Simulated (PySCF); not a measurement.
# C2H6Hg (dimethylmercury) at 6 levels

Wanted: a comparison of 6 runs (BHLYP/def2-SVP, BLYP/def2-SVP, PBE/def2-SVP, PBE0/def2-SVP, TPSS/def2-SVP, wB97X/def2-SVP) of C2H6Hg (dimethylmercury). The job is set up through a Python script.

Program for the calculation: PySCF 2.14.0.

1 further run of the same task is left out (set aside as unsound or not needed).

**1. The structure to begin with**

C2H6Hg: 9 atoms, total charge 0, spin state singlet. SMILES: `[CH3][Hg][CH3]`. Geometry: relaxed at PBE0-D4/def2-TZVP.

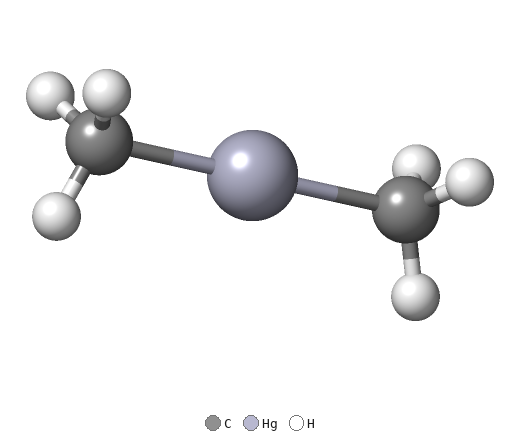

The structure, seen from a chosen angle (carbon grey, mercury light grey, hydrogen white).

**2. A single-point energy at BHLYP/def2-SVP (core potential) (run 1)**

input.py reads:

```python
# dimethylmercury
from pyscf import gto, dft

molecule = gto.Mole()
molecule.atom = '''
C       -1.045830       1.414420      -1.138450
Hg       0.000010       0.000010       0.000000
C        1.045840      -1.414420       1.138460
H       -1.947040       0.970830      -1.566580
H       -0.422980       1.785030      -1.955110
H       -1.340990       2.263000      -0.517950
H        0.592440      -2.402090       1.032790
H        2.085790      -1.476060       0.811450
H        1.032770      -1.140720       2.195410
'''
molecule.spin = 0
molecule.basis = 'def2-svp'
molecule.ecp = {'Hg': 'def2-svp'}
molecule.max_memory = 1860
molecule.verbose = 4
molecule.charge = 0
molecule.build()

calc0 = dft.RKS(molecule, xc='bhandhlyp')
calc0.grids.level = 5
calc0.conv_tol = 1e-10
calc0.kernel()
if not calc0.converged:
    calc0 = calc0.newton().run(calc0.mo_coeff, calc0.mo_occ)

etot = calc0.e_tot
print('E(%s) = %.9f' % ('BHLYP', etot))
```

Launch:

```sh
$ OMP_NUM_THREADS=1 python input.py
```

Log:

```text
PySCF version 2.14.0

[... 77 lines left out ...]
converged SCF energy = -233.031543174644
E(BHLYP) = -233.031543175
```

Run time: 18 s. Hardware: 1 thread of Arm Neoverse V1, shared host; peak memory 0.45 GiB.

**3. The energy at BLYP/def2-SVP (core potential) (run 2)**

job.py reads:

```python
# dimethylmercury
from pyscf import gto, dft

mol = gto.Mole()
mol.atom = '''
C     -1.976332     2.672866    -2.151359
Hg     0.000019     0.000019     0.000000
C      1.976351    -2.672866     2.151378
H     -3.679372     1.834603    -2.960407
H     -0.799316     3.373218    -3.694622
H     -2.534104     4.276450    -0.978784
H      1.119549    -4.539292     1.951690
H      3.941572    -2.789349     1.533418
H      1.951652    -2.155648     4.148724
'''
mol.max_memory = 1860
mol.charge = 0
mol.basis = 'def2-svp'
mol.verbose = 3
mol.ecp = {'Hg': 'def2-svp'}
mol.unit = 'bohr'
mol.build()

ks = dft.RKS(mol, xc='blyp')
ks.conv_tol = 1e-10
ks.grids.level = 5
ks.kernel()
if not ks.converged:
    ks = ks.newton().run(ks.mo_coeff, ks.mo_occ)

energy = ks.e_tot
print('E = %.10f Eh' % energy)
```

Launch:

```sh
$ OMP_NUM_THREADS=1 python job.py
```

Log:

```text
converged SCF energy = -233.137805441337
E = -233.1378054413 Eh
```

Run time: 20 s. Hardware: 1 thread of Arm Neoverse V1, shared host; peak memory 0.45 GiB.

Runs 3 to 5 aren't shown in full; the table further down has their settings and results.

**4. A single-point energy at wB97X/def2-SVP (core potential) (run 6)**

job.py reads:

```python
from pyscf import gto, dft

mol = gto.M(
    atom='''
C     -1.976332     2.672866    -2.151359
Hg     0.000019     0.000019     0.000000
C      1.976351    -2.672866     2.151378
H     -3.679372     1.834603    -2.960407
H     -0.799316     3.373218    -3.694622
H     -2.534104     4.276450    -0.978784
H      1.119549    -4.539292     1.951690
H      3.941572    -2.789349     1.533418
H      1.951652    -2.155648     4.148724
''',
    ecp={'Hg': 'def2-svp'},
    basis='def2-svp',
    max_memory=1860,
    unit='bohr',
    verbose=3,
)

calc0 = dft.RKS(mol)
calc0.xc = 'wb97x'
calc0.conv_tol = 1e-10
calc0.grids.level = 5
calc0.kernel()
if not calc0.converged:
    calc0 = calc0.newton().run(calc0.mo_coeff, calc0.mo_occ)

e_tot = calc0.e_tot
print('E = %.10f Eh' % e_tot)
```

Launch:

```sh
$ OMP_NUM_THREADS=1 python job.py
```

Log:

```text
converged SCF energy = -233.225535344987
E = -233.2255353450 Eh
```

Wall time 24 s (1 thread of Arm Neoverse V1, shared host); peak memory 0.45 GiB.

**5. All runs side by side**

```csv
run,level,energy (Eh),dipole moment (D),HOMO energy (eV),LUMO energy (eV),wall time
1,BHLYP/def2-SVP (core potential),-233.031543,0.00,-7.94,0.84,18 s
2,BLYP/def2-SVP (core potential),-233.137805,0.00,-5.72,-0.40,20 s
3,PBE/def2-SVP (core potential),-233.136881,0.00,-5.92,-0.40,20 s
4,PBE0/def2-SVP (core potential),-233.117475,0.00,-7.01,0.28,18 s
5,TPSS/def2-SVP (core potential),-233.202068,0.00,-5.91,-0.23,41 s
6,wB97X/def2-SVP (core potential),-233.225535,0.00,-9.21,2.00,24 s
```

**6. Summary of results**

| quantity | value |
| --- | --- |
| run 6: total energy | -233.22554 Eh |
| run 6: dipole moment | 0.00 D |
| run 6: HOMO energy | -9.21 eV |
| run 6: LUMO energy | 2.00 eV |
| run 6: HOMO–LUMO gap | 11.21 eV |

**Reading.** The HOMO–LUMO gap runs from 5.32 eV (BLYP/def2-SVP) to 11.21 eV (wB97X/def2-SVP). Totals of different functionals can't be ranked against each other. All runs together took 2.4 min, the longest 41 s.
